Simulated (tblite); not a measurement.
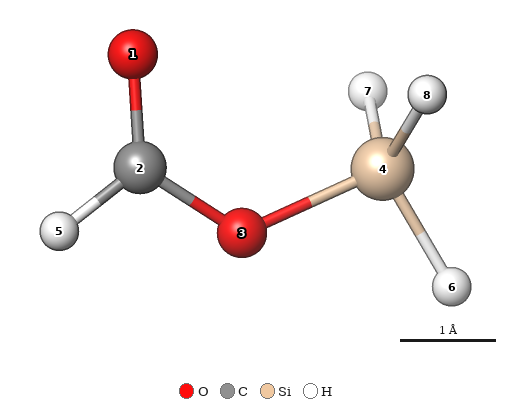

*The input geometry (ball-and-stick view, seen at a tilt; atoms are numbered from 1 in the order of the input).*

Bond lengths as drawn: C–H 1.11 Å, C–O 1.19 to 1.31 Å, H–Si 1.45 to 1.46 Å and O–Si 1.67 Å.

**Run report: CH$_{4}$O$_{2}$Si (charge −1), energy and gradient calculation**

System: CH$_{4}$O$_{2}$Si, charge −1, multiplicity 2.
Method: GFN1-xTB, R-SCC (tblite 0.8.0).

The geometry is that of the parent species in another charge or spin state. The geometry comes from this level: GFN2-xTB.

### Input (job.py)
```python
# GFN1-xTB energy and gradient
import json
import numpy as np
from tblite.interface import Calculator

symbols = ["O", "C", "O", "Si", "H", "H", "H", "H"]
numbers = np.array([8, 6, 8, 14, 1, 1, 1, 1])
positions = np.array([
    [1.435800, -0.211310, 1.301380],
    [1.423900, 0.311150, 0.228290],
    [0.389340, 0.391830, -0.568850],
    [-1.124390, -0.227070, -0.219990],
    [2.307970, 0.798400, -0.222180],
    [-1.784190, 0.170180, -1.453390],
    [-1.012040, -1.669210, -0.038350],
    [-1.636390, 0.436040, 0.973090],
]) / 0.5291772  # angstrom to bohr

xtb = Calculator("GFN1-xTB", numbers, positions, charge=-1, uhf=1)
xtb.set("verbosity", 0)
xtb.set("accuracy", 0.1)
res = xtb.singlepoint()

print(f"E(total): {res.get('energy') * 627.5095:.8f} kcal/mol")
eps = np.atleast_2d(res.get("orbital-energies")) * 27.211386
occ = np.atleast_2d(res.get("orbital-occupations"))
filled = occ.sum(axis=0) if eps.shape[0] == 1 else occ[0]
homo = np.nonzero(filled > 0.5)[0].max()
print("  MO   occupation   energy/eV")
for i in range(max(0, homo - 4), min(eps.shape[1], homo + 5)):
    print(f"{i + 1:4d} {filled[i]:10.4f} {eps[0, i]:12.4f}")
mu = res.get("dipole") * 2.541746
print(f"dipole: {np.linalg.norm(mu):.4f} D, components " + " ".join(f"{c:.4f}" for c in mu))
q = res.get("charges")
g = res.get("gradient")
print("atom     charge      dE/dx        dE/dy        dE/dz   (Eh/bohr)")
for i, s in enumerate(symbols):
    print(f"{s:<2}{i + 1:<3} {q[i]:9.4f} {g[i, 0]:12.7f} {g[i, 1]:12.7f} {g[i, 2]:12.7f}")
print(f"gradient norm {np.linalg.norm(g):.6f} Eh/bohr")
out = {k: np.asarray(res.get(k)).tolist() for k in ("energy", "gradient", "charges", "dipole", "orbital-energies", "orbital-occupations")}
out.update(symbols=symbols, positions=(positions * 0.529177210903).tolist())
json.dump(out, open("results.json", "w"))
```

Launch command:
```bash
python job.py
```

### What the program printed
```
E(total): -9870.06843383 kcal/mol
  MO   occupation   energy/eV
   9     2.0000      -7.7545
  10     2.0000      -7.3665
  11     2.0000      -7.3079
  12     2.0000      -5.6399
  13     0.8057       0.1623
  14     0.1943       0.2358
  15     0.0000       1.3799
  16     0.0000       1.6819
  17     0.0000       2.9482
dipole: 3.5703 D, components -1.9584 0.8192 -2.8706
atom     charge      dE/dx        dE/dy        dE/dz   (Eh/bohr)
O 1     -0.6896    0.0030833    0.0657358   -0.1320790
C 2      0.4097   -0.0714796   -0.0604734    0.0799041
O 3     -0.4244    0.0786555    0.0042182    0.0409335
Si4      0.1222   -0.0050630   -0.0074512    0.0109784
H 5     -0.1003   -0.0100403   -0.0055701    0.0046063
H 6     -0.1199    0.0018555    0.0015745   -0.0025573
H 7     -0.0988    0.0021401   -0.0019849   -0.0024083
H 8     -0.0989    0.0008485    0.0039511    0.0006222
gradient norm 0.212614 Eh/bohr
```

### Key numbers

- outcome: converged
- total energy: −15.728955 hartree
- basis functions: 29
- largest force: 7.588 eV/Å
- hardware: 1 thread of Intel Xeon @ 2.70GHz, 189 GiB of memory available, shared host
- peak memory: 0.067 GiB

### Notes

The record of the run, not the program, notes: no spin polarisation.

The tblite run behind this (8 atoms in its input) needed 0.29 s of wall time on one thread of Intel Xeon at 2.7 GHz. The machine was shared, so the time is rough.
